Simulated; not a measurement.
# How the atoms of WS₂ vibrate

A single layer of WS₂ with a hexagonal cell, 3.1 Å from its lowest to its highest nuclei, a = 3.125 Å in the plane. The arrows show how the atoms move in two of the vibrations at the zone centre; half a period later all arrows turn round. Modes computed with LDA by linear response (a plane-wave cutoff of 420 eV and 12 × 12 × 1 k-points).

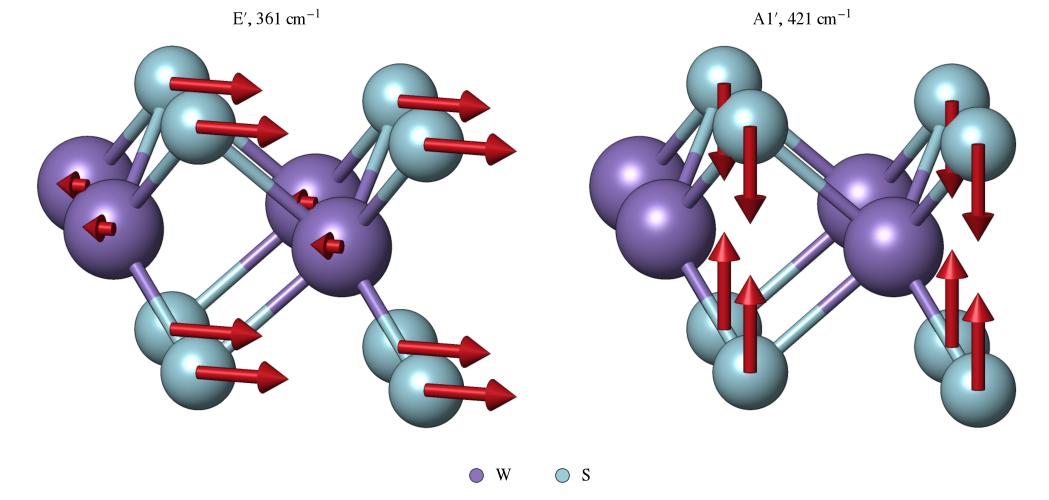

The E′ mode at 361 cm⁻¹ is twofold, so the motion can also point elsewhere; in it S has 74 % of the kinetic energy. It is active in infrared absorption and Raman scattering. The A1′ mode at 421 cm⁻¹: the W atom stays at rest and the S atoms move. It is seen in Raman scattering.

The run (DFPT phonons and Raman tensors, LDA, WS2, 3 atoms, k-mesh 12×12×1, cutoff 420 eV) took 3.9 min on 8 threads of AMD EPYC 7R43 (Zen 3), shared host.
